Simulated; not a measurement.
Run report: C₃H₉N (charge +1), geometry relaxation

C₃H₉N, charge +1, multiplicity 2, computed with HF/3-21G, UHF.

The geometry was optimised with HF/3-21G. Figures and captions count atoms from 1; the log counts them from 0 in places.

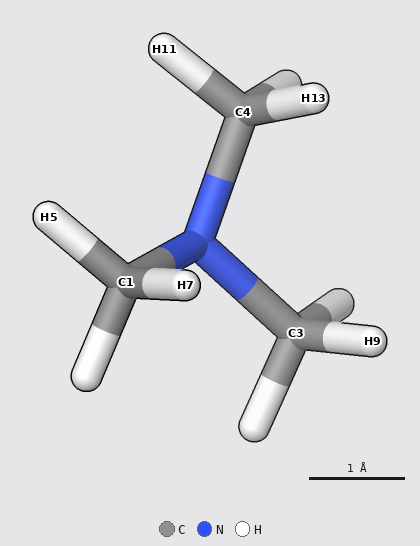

The starting structure (stick view, seen at a tilt; atoms are numbered from 1 in the order of the input). Bond lengths as drawn: C–H 1.08 to 1.09 Å and C–N 1.46 Å.

**Key numbers**

| quantity | value |
| --- | --- |
| outcome | converged |
| total energy | −172.082938 hartree |
| basis functions | 54 |
| largest force | 0.009 eV/Å |
| ⟨S²⟩ | 0.767 |
| SCF solution under orbital rotations | stable |
| hardware | 1 thread of Arm Neoverse V1, 24 GiB of memory available, shared host |
| wall time | 6.3 s |
| peak memory | 0.11 GiB |

**The input**
```yaml
crystal:
  periodic: [false, false, false]
  atoms:
    - {symbol: C, position_ang: [-0.525813, 1.030775, -0.806141]}
    - {symbol: N, position_ang: [-0.380704, -0.032171, 0.189929]}
    - {symbol: C, position_ang: [0.564003, 0.306565, 1.255692]}
    - {symbol: C, position_ang: [-0.125455, -1.344714, -0.406012]}
    - {symbol: H, position_ang: [-1.307528, 0.763954, -1.506559]}
    - {symbol: H, position_ang: [-0.811905, 1.951013, -0.312005]}
    - {symbol: H, position_ang: [0.393457, 1.212875, -1.368506]}
    - {symbol: H, position_ang: [0.263081, 1.236669, 1.721750]}
    - {symbol: H, position_ang: [1.589106, 0.418326, 0.893552]}
    - {symbol: H, position_ang: [0.550878, -0.471002, 2.009400]}
    - {symbol: H, position_ang: [-0.912628, -1.579190, -1.111871]}
    - {symbol: H, position_ang: [-0.129181, -2.099799, 0.370319]}
    - {symbol: H, position_ang: [0.832690, -1.393301, -0.929528]}
basis:
  gaussian:
    orbitals: 3-21G.json
total_charge: 1
magnetization:
  spin_polarized: true
  initial_magnetization: 1
hamiltonian:
  xc: hf
relax: {}
```

Run as:
```bash
dft run molecule.yaml --threads 1 --pin off --max-ram 3480MiB --events-out events.jsonl --progress --plain --runs-dir runs
```

**The program's output**
```
The last accepted step is kept in runs//last_step.txt (removed where the run ends without a failure and the disk answers)
Functional definition: HF
  name "HF"
  exchange = exact_x
  correlation = 0
750 factors; integrals over basis functions are off by at most 5.3e-4 eV
mean field evaluation 1: about -4679.5065 eV, gradient 1.9e1 eV
mean field evaluation 2: about -4679.4941 eV, gradient 1.9e1 eV
mean field evaluation 4: about -4681.9221 eV, gradient 2.4e0 eV
mean field evaluation 8: about -4682.0316 eV, gradient 6.5e-2 eV
mean field -4682.03128003 eV, -172.0614759462 hartree, gradient 1.2e-5 eV, S^2 0.763985; 0 other end points of the search recorded, 0 dependent functions left out
the calculation of the forces begins
reference -4682.03128003 eV, -172.0614759462 hartree; 17, 16 occupied and 37, 38 virtual orbitals, 750 factors
relax step   1: F+E_penalty+E_count = -4682.03128003 eV  Δ(F+E_penalty+E_count) = +0.000e0 eV  max|allowed force component| = 3.508e0 eV/Å  Δτ_max = 0.0000 Å  (35 SCF iters, accepted)
these checks for a lower state are left out or cut short: starts, cluster_reference, orbital_swaps, neighbouring_geometries, increment
750 factors; integrals over basis functions are off by at most 5.4e-4 eV
mean field evaluation 16: about -4682.5425 eV, gradient 5.4e-2 eV
mean field -4682.54250830 eV, -172.0802632387 hartree, gradient 4.1e-5 eV, S^2 0.766529; 0 other end points of the search recorded, 0 dependent functions left out
the calculation of the forces begins
reference -4682.54250830 eV, -172.0802632387 hartree; 17, 16 occupied and 37, 38 virtual orbitals, 750 factors
relax step   2: F+E_penalty+E_count = -4682.54250830 eV  Δ(F+E_penalty+E_count) = -5.112e-1 eV  max|allowed force component| = 2.002e-1 eV/Å  Δτ_max = 0.1946 Å  (30 SCF iters, accepted)
these checks for a lower state are left out or cut short: starts, cluster_reference, orbital_swaps, neighbouring_geometries, increment
750 factors; integrals over basis functions are off by at most 5.4e-4 eV
mean field -4682.60545689 eV, -172.0825765569 hartree, gradient 4.2e-5 eV, S^2 0.767168; 0 other end points of the search recorded, 0 dependent functions left out
the calculation of the forces begins
reference -4682.60545689 eV, -172.0825765569 hartree; 17, 16 occupied and 37, 38 virtual orbitals, 750 factors
relax step   3: F+E_penalty+E_count = -4682.60545689 eV  Δ(F+E_penalty+E_count) = -6.295e-2 eV  max|allowed force component| = 1.781e-1 eV/Å  Δτ_max = 0.1005 Å  (31 SCF iters, accepted)
these checks for a lower state are left out or cut short: starts, cluster_reference, orbital_swaps, neighbouring_geometries, increment
750 factors; integrals over basis functions are off by at most 5.4e-4 eV
mean field -4682.60714365 eV, -172.0826385441 hartree, gradient 4.1e-5 eV, S^2 0.767080; 0 other end points of the search recorded, 0 dependent functions left out
the calculation of the forces begins
reference -4682.60714365 eV, -172.0826385441 hartree; 17, 16 occupied and 37, 38 virtual orbitals, 750 factors
relax step   4: F+E_penalty+E_count = -4682.60714365 eV  Δ(F+E_penalty+E_count) = -1.687e-3 eV  max|allowed force component| = 2.597e-1 eV/Å  Δτ_max = 0.0192 Å  (26 SCF iters, accepted)
these checks for a lower state are left out or cut short: starts, cluster_reference, orbital_swaps, neighbouring_geometries, increment
750 factors; integrals over basis functions are off by at most 5.4e-4 eV
mean field evaluation 32: about -4682.6152 eV, gradient 5.7e-2 eV
mean field -4682.61523398 eV, -172.0829358580 hartree, gradient 4.3e-5 eV, S^2 0.767233; 0 other end points of the search recorded, 0 dependent functions left out
the calculation of the forces begins
reference -4682.61523398 eV, -172.0829358580 hartree; 17, 16 occupied and 37, 38 virtual orbitals, 750 factors
relax step   5: F+E_penalty+E_count = -4682.61523398 eV  Δ(F+E_penalty+E_count) = -8.090e-3 eV  max|allowed force component| = 1.869e-2 eV/Å  Δτ_max = 0.0370 Å  (25 SCF iters, accepted)
these checks for a lower state are left out or cut short: starts, cluster_reference, orbital_swaps, neighbouring_geometries, increment
750 factors; integrals over basis functions are off by at most 5.5e-4 eV
mean field -4682.61530010 eV, -172.0829382882 hartree, gradient 4.1e-5 eV, S^2 0.767227; 0 other end points of the search recorded, 0 dependent functions left out
the calculation of the forces begins
reference -4682.61530010 eV, -172.0829382882 hartree; 17, 16 occupied and 37, 38 virtual orbitals, 750 factors
relax step   6: F+E_penalty+E_count = -4682.61530010 eV  Δ(F+E_penalty+E_count) = -6.613e-5 eV  max|allowed force component| = 8.031e-3 eV/Å  Δτ_max = 0.0024 Å  (27 SCF iters, accepted)
```

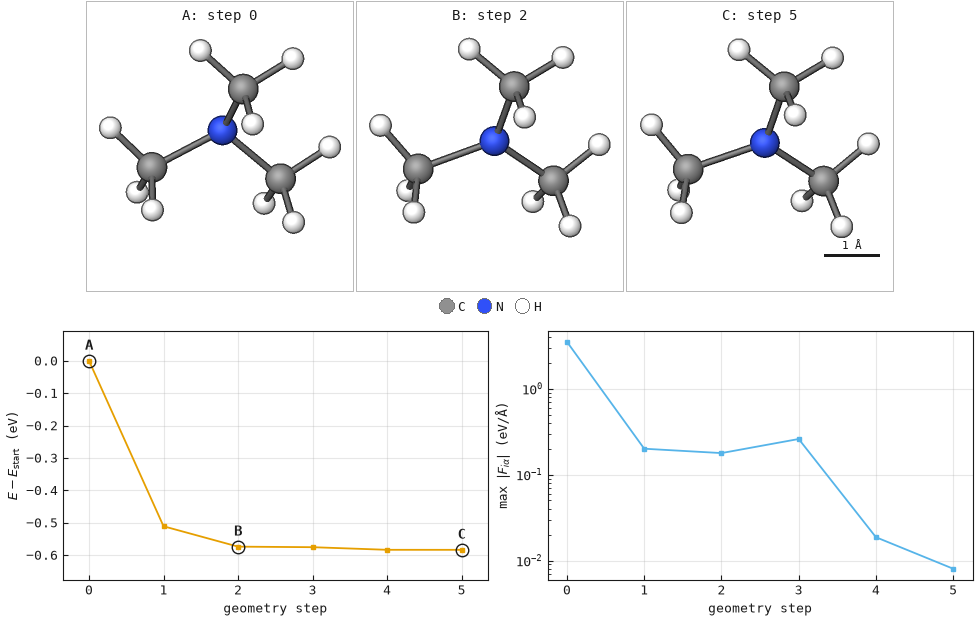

Frames of the relaxation (ball-and-stick view, seen at a tilt) above the curves, on which the letters mark them (the first geometry is step 0 here and step 1 in the log).

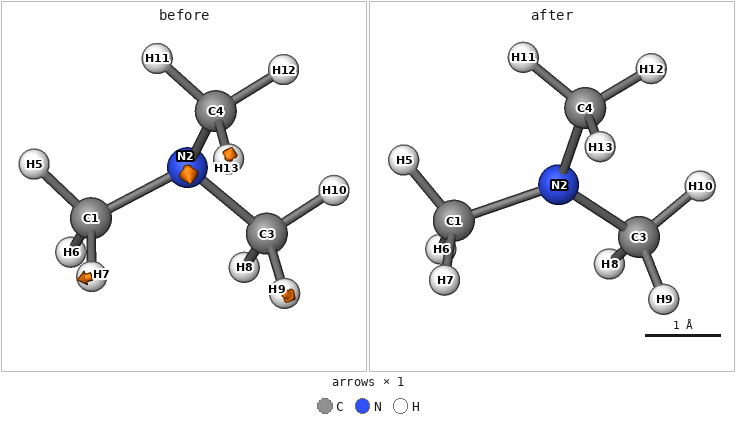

Before (left) and after (right) the relaxation, at one scale (ball-and-stick view, seen at a tilt). The orange arrows give the displacements, at true length. Over 5 geometry steps the energy falls by 0.584 eV. The largest force component goes from 3.5 to 0.008 eV/Å. The largest move after the best rigid fit is that of N2, 0.34 Å. By element the largest moves are N 0.34 Å, H 0.21 Å, C 0.08 Å. Distances before and after: C1–N2 1.464 → 1.486 Å, C1–H7 1.093 → 1.085 Å, C1–H5 1.083 → 1.078 Å. Among the angles that change: C1–N2–C3 113.0° → 119.7°, N2–C1–H7 112.8° → 107.5°, H5–C1–H6 108.3° → 110.9°. (Atoms are counted from 1 in the order of the input.)

```
750 factors; integrals over basis functions are off by at most 5.5e-4 eV
mean field -4682.61530010 eV, -172.0829382882 hartree, gradient 4.1e-5 eV, S^2 0.767227; 1 other end points of the search recorded, 0 dependent functions left out
the calculation of the forces begins
reference -4682.61530010 eV, -172.0829382882 hartree; 17, 16 occupied and 37, 38 virtual orbitals, 750 factors
Total energy: -4682.61530010 eV, -172.0829382882 hartree
Atom 0 at    -0.536768     1.086334    -0.856806 Å, force     0.001025    -0.006483     0.006016 eV/Å
Atom 1 at    -0.080975    -0.006843     0.040399 Å, force     0.000990     0.000084    -0.000493 eV/Å
Atom 2 at     0.610300     0.324079     1.313344 Å, force    -0.005634    -0.002058    -0.006582 eV/Å
Atom 3 at    -0.115378    -1.413949    -0.435656 Å, force    -0.001421     0.008031     0.003572 eV/Å
Atom 4 at    -1.348447     0.728217    -1.469681 Å, force     0.001276     0.000129    -0.001333 eV/Å
Atom 5 at    -0.846825     1.929641    -0.260667 Å, force     0.001535     0.000751    -0.000707 eV/Å
Atom 6 at     0.303359     1.366114    -1.483401 Å, force    -0.001778     0.000608     0.000134 eV/Å
Atom 7 at     0.197726     1.235524     1.715508 Å, force     0.001656     0.000671    -0.000480 eV/Å
Atom 8 at     1.662046     0.463223     1.087111 Å, force    -0.001010     0.000097     0.001588 eV/Å
Atom 9 at     0.489005    -0.492816     2.006636 Å, force     0.001806    -0.000224    -0.000329 eV/Å
Atom 10 at    -0.964728    -1.548586    -1.086165 Å, force     0.001320    -0.000133    -0.001289 eV/Å
Atom 11 at    -0.171799    -2.075499     0.413963 Å, force     0.001730    -0.000406    -0.000512 eV/Å
Atom 12 at     0.802486    -1.595439    -0.984563 Å, force    -0.001496    -0.001067     0.000416 eV/Å
Dipole moment:     0.046473     0.003927    -0.023185 e Å
```

**Trajectory as extended XYZ (Å, eV, eV/Å), 6 frames, from step=1 to step=6**
```
13
Properties=species:S:1:pos:R:3:forces:R:3 step=1 energy=-4682.03128
C    -0.5258    1.0308   -0.8061   -1.7787   1.4095  -0.6627
N    -0.3807   -0.0322    0.1899    3.5080   0.2964  -1.7501
C     0.5640    0.3066    1.2557   -0.1977   0.3589   2.3285
C    -0.1255   -1.3447   -0.4060   -1.1979  -2.0366  -0.0822
H    -1.3075    0.7640   -1.5066    0.0923  -0.0153   0.0398
H    -0.8119    1.9510   -0.3120    0.0681  -0.0731  -0.0184
H     0.3935    1.2129   -1.3685    0.0129  -0.5129   0.5043
H     0.2631    1.2367    1.7217    0.0355  -0.0515  -0.0802
H     1.5891    0.4183    0.8936   -0.5080  -0.1667  -0.4813
H     0.5509   -0.4710    2.0094    0.0215   0.0317  -0.0942
H    -0.9126   -1.5792   -1.1119    0.0803   0.0558   0.0278
H    -0.1292   -2.0998    0.3703    0.0421   0.0811  -0.0444
H     0.8327   -1.3933   -0.9295   -0.1784   0.6226   0.3130
13
Properties=species:S:1:pos:R:3:forces:R:3 step=2 energy=-4682.54251
C    -0.5520    1.0763   -0.8405    0.0128   0.1118  -0.1164
N    -0.2071   -0.0175    0.1033   -0.0287  -0.0024   0.0143
C     0.5862    0.3199    1.3129    0.1250   0.0372   0.0960
C    -0.1339   -1.4047   -0.4226    0.0540  -0.1328  -0.0752
H    -1.3391    0.7685   -1.5141    0.0654  -0.1022   0.1317
H    -0.8373    1.9704   -0.3046    0.0434  -0.1549   0.0786
H     0.3608    1.2593   -1.4010   -0.1123   0.1466  -0.0991
H     0.2473    1.2496    1.7475   -0.0741  -0.0768  -0.1438
H     1.6062    0.4316    0.9553    0.0459   0.0415   0.2002
H     0.5387   -0.4793    2.0387   -0.0869  -0.0009  -0.1566
H    -0.9407   -1.5958   -1.1158    0.0223   0.1540   0.0885
H    -0.1475   -2.1229    0.3848   -0.0126   0.1772   0.0227
H     0.8183   -1.4555   -0.9438   -0.0542  -0.1982  -0.0410
13
Properties=species:S:1:pos:R:3:forces:R:3 step=3 energy=-4682.60546
C    -0.5424    1.0847   -0.8528    0.0646   0.0511  -0.0776
N    -0.1246   -0.0105    0.0622    0.0251   0.0021  -0.0125
C     0.6035    0.3232    1.3151    0.1109   0.0204   0.0099
C    -0.1214   -1.4130   -0.4321    0.0816  -0.0497  -0.0606
H    -1.3493    0.7435   -1.4849    0.0741  -0.0233   0.0531
H    -0.8476    1.9453   -0.2755    0.0508  -0.0791  -0.0031
H     0.3276    1.3331   -1.4606   -0.1781   0.0095   0.0645
H     0.2126    1.2408    1.7302    0.0119  -0.0533  -0.0766
H     1.6507    0.4538    1.0426   -0.1532  -0.0070   0.1115
H     0.5040   -0.4881    2.0214   -0.0016   0.0270  -0.0901
H    -0.9599   -1.5674   -1.0956    0.0598   0.0613   0.0388
H    -0.1667   -2.0944    0.4049    0.0230   0.0858  -0.0309
H     0.8136   -1.5509   -0.9748   -0.1689  -0.0447   0.0736
13
Properties=species:S:1:pos:R:3:forces:R:3 step=4 energy=-4682.60714
C    -0.5404    1.0867   -0.8557   -0.1843  -0.0770   0.1530
N    -0.1152   -0.0097    0.0575    0.0934   0.0079  -0.0466
C     0.6074    0.3240    1.3158   -0.2465  -0.0356   0.0352
C    -0.1187   -1.4151   -0.4343   -0.2072   0.0587   0.1301
H    -1.3459    0.7424   -1.4841   -0.0154  -0.0443   0.0285
H    -0.8445    1.9431   -0.2757   -0.0070  -0.0241   0.0488
H     0.3115    1.3431   -1.4639    0.2137   0.0635  -0.1517
H     0.2140    1.2397    1.7269   -0.0474   0.0027  -0.0276
H     1.6462    0.4562    1.0611    0.2597   0.0329  -0.0646
H     0.5052   -0.4877    2.0179   -0.0425  -0.0264  -0.0227
H    -0.9570   -1.5650   -1.0954   -0.0303   0.0437   0.0136
H    -0.1645   -2.0916    0.4039   -0.0169   0.0349   0.0389
H     0.8018   -1.5661   -0.9739    0.2306  -0.0369  -0.1348
13
Properties=species:S:1:pos:R:3:forces:R:3 step=5 energy=-4682.61523
C    -0.5369    1.0865   -0.8569   -0.0014  -0.0157   0.0161
N    -0.0821   -0.0069    0.0410   -0.0069  -0.0006   0.0035
C     0.6104    0.3241    1.3136   -0.0171  -0.0052  -0.0137
C    -0.1155   -1.4142   -0.4357   -0.0072   0.0187   0.0103
H    -1.3487    0.7284   -1.4701    0.0109   0.0056   0.0011
H    -0.8470    1.9301   -0.2607    0.0066  -0.0047  -0.0093
H     0.3048    1.3645   -1.4823   -0.0105   0.0080  -0.0036
H     0.1978    1.2358    1.7159    0.0097  -0.0068  -0.0034
H     1.6617    0.4628    1.0848   -0.0015   0.0020   0.0135
H     0.4892   -0.4929    2.0071    0.0072   0.0081  -0.0059
H    -0.9649   -1.5490   -1.0865    0.0121  -0.0012   0.0022
H    -0.1718   -2.0760    0.4141    0.0053   0.0033  -0.0107
H     0.8032   -1.5932   -0.9842   -0.0072  -0.0117  -0.0003
13
Properties=species:S:1:pos:R:3:forces:R:3 step=6 energy=-4682.61530
C    -0.5368    1.0863   -0.8568    0.0010  -0.0065   0.0060
N    -0.0810   -0.0068    0.0404    0.0010   0.0001  -0.0005
C     0.6103    0.3241    1.3133   -0.0056  -0.0021  -0.0066
C    -0.1154   -1.4139   -0.4357   -0.0014   0.0080   0.0036
H    -1.3484    0.7282   -1.4697    0.0013   0.0001  -0.0013
H    -0.8468    1.9296   -0.2607    0.0015   0.0008  -0.0007
H     0.3034    1.3661   -1.4834   -0.0018   0.0006   0.0001
H     0.1977    1.2355    1.7155    0.0017   0.0007  -0.0005
H     1.6620    0.4632    1.0871   -0.0010   0.0001   0.0016
H     0.4890   -0.4928    2.0066    0.0018  -0.0002  -0.0003
H    -0.9647   -1.5486   -1.0862    0.0013  -0.0001  -0.0013
H    -0.1718   -2.0755    0.4140    0.0017  -0.0004  -0.0005
H     0.8025   -1.5954   -0.9846   -0.0015  -0.0011   0.0004
```

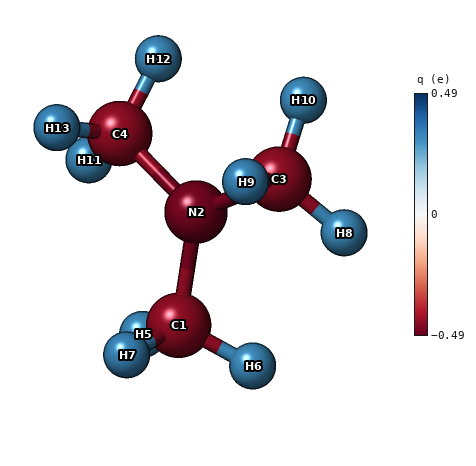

Mulliken charges, as the colour of each atom (ball-and-stick view, seen at a tilt; atoms are numbered from 1 in the order of the input; Mulliken charges depend strongly on the basis). By element: C −0.43, N −0.46 and H +0.30 to +0.31 e.
